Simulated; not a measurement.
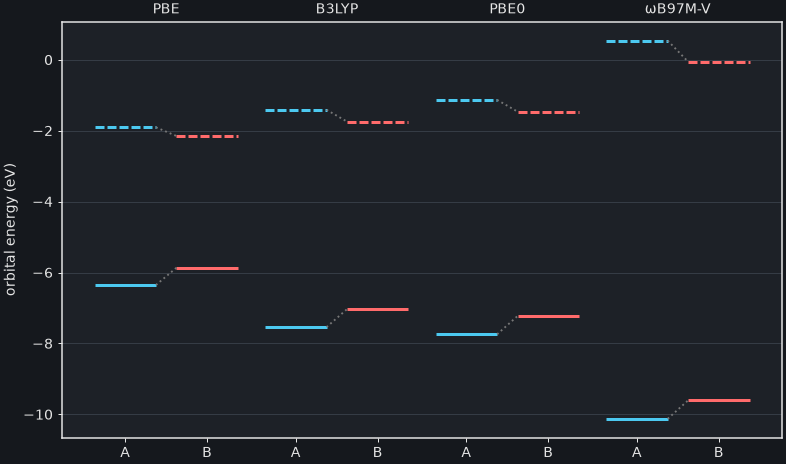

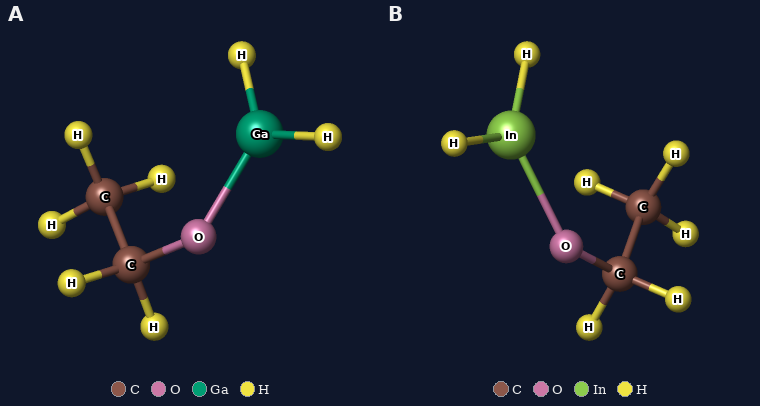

One change: A, C₂H₇GaO (SMILES CC[O][GaH2]), becomes B, C₂H₇InO (SMILES CC[O][InH2]). GaH₂ on O is replaced by InH₂. HOMO (solid) and LUMO (dashed) computed in def2-TZVPP at PBE0-D4/def2-TZVP geometries, both minima by their frequencies, gas phase. Empty levels above zero depend strongly on the basis.

> What does the change do to HOMO and LUMO?

PBE: the HOMO rises by 0.49 eV, the LUMO falls by 0.25 eV, and the separation goes from 4.45 to 3.71 eV. B3LYP: the HOMO rises by 0.51 eV, the LUMO falls by 0.33 eV, and the separation goes from 6.13 to 5.29 eV. PBE0: the HOMO rises by 0.52 eV, the LUMO falls by 0.33 eV, and the separation goes from 6.61 to 5.76 eV. ωB97M-V: the HOMO rises by 0.52 eV, the LUMO falls by 0.60 eV, and the separation goes from 10.67 to 9.55 eV.

> Do the functionals agree on the effect?

They agree on the direction for both levels; the HOMO shift lies between 0.49 and 0.52 eV and the LUMO shift between −0.60 and −0.25 eV, while the separations themselves differ by up to 6.2 eV between functionals.

Caveats: core potentials past krypton; spin-orbit coupling is left out, and with In it can shift these values; one conformer of each flexible molecule.
